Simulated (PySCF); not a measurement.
Input file:

```
{"job": {"kind": "uv", "xc": "PBE0", "basis": "def2-SVPD", "nstates": 6, "ntriplets": 2}, "charge": 0, "multiplicity": 1}
C      2.176460     0.151229     0.049090
B      0.823634    -0.495461    -0.430011
P     -0.562356    -0.918584     0.716906
Si    -2.314559     0.154505    -0.131923
H      2.361727     1.079701    -0.492158
H      3.019518    -0.499272    -0.185056
H      2.217022     0.375684     1.113677
H      0.696908    -0.815483    -1.553373
H     -0.291465    -0.109104     1.803044
H     -2.677829    -0.541347    -1.364962
H     -2.078637     1.573350    -0.426269
H     -3.369224     0.044096     0.875007
```

Command:

```sh
OMP_NUM_THREADS=1 python probes_run.py task.json out
```

Geometry: GFN2-xTB.

Computed with PySCF, PBE0/def2-SVPD, SCF density, gas phase.

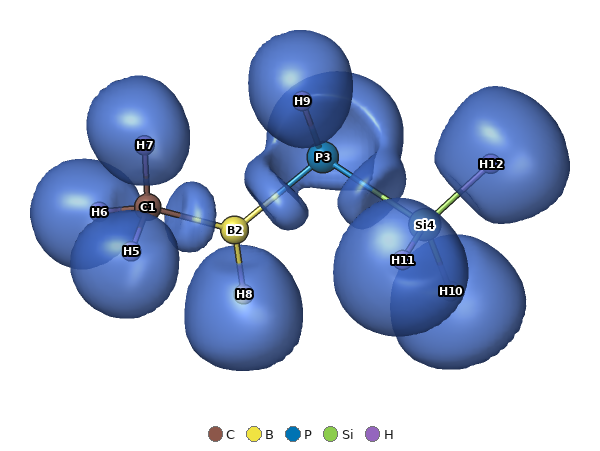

CH$_{8}$BPSi (SMILES CBP[SiH3]). Isosurface of the ELF at 0.8 (blue), seen at a tilt. Only the valence region is drawn (cores and ρ < 0.01 e/Å³ removed).

Question: What do the ELF domains correspond to?

Answer: The surface consists of one region between bonded B–C atoms (shared pairs), eight regions around hydrogen nuclei and one region on P in which the atom's valence shell and bonds are merged. Profiles from the grid: C–B (1.57 Å): the ELF peaks at about 1 between the atoms, as expected for a shared electron pair. B–P (1.85 Å): the ELF peaks at about 0.95 between the atoms: a shared electron pair.

A run of the TDDFT PBE0/def2-SVPD calculation behind this (12 atoms in its input) took 15 s on one thread of Arm Neoverse V1, with a peak memory of 0.67 GiB. The host was shared with other jobs.
